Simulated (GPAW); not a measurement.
# Eigenchannels: ethenedithiol between two Pd chains

The transmission of ethenedithiol between two Pd chains is taken apart here into eigenchannels, independent ways through the junction (PBE in GPAW, DZP basis). They are numbered by size at each energy, so that one number can stand for different waves at different energies. The atoms stand where they were built, without relaxation. Both spins are treated alike.

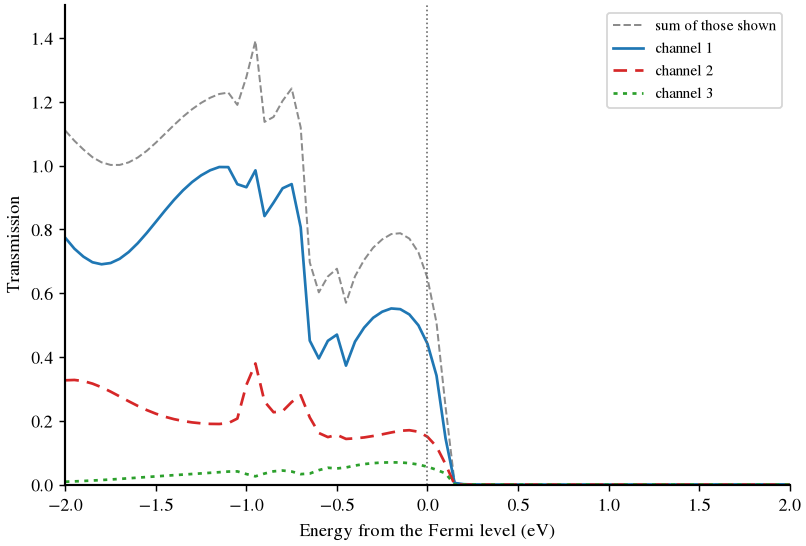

At the Fermi level channel 1, channel 2 and channel 3 pass 0.44, 0.15 and 0.06 of an electron wave for each spin; at low temperature one of them carries about 70 % of the current. In this window channel 2 passes more than a tenth only up to 0.05 eV. The leads are straight, evenly spaced chains, which a free chain of such atoms needn't be.

Values given without a source come from calculations.

Run time: 4 min on 1 thread of Arm Neoverse V2, shared host (GPAW, transmission, PBE, LCAO, HPd7CS, 20 atoms, k-mesh 1×1×2, basis dzp, transverse mesh 1×1).
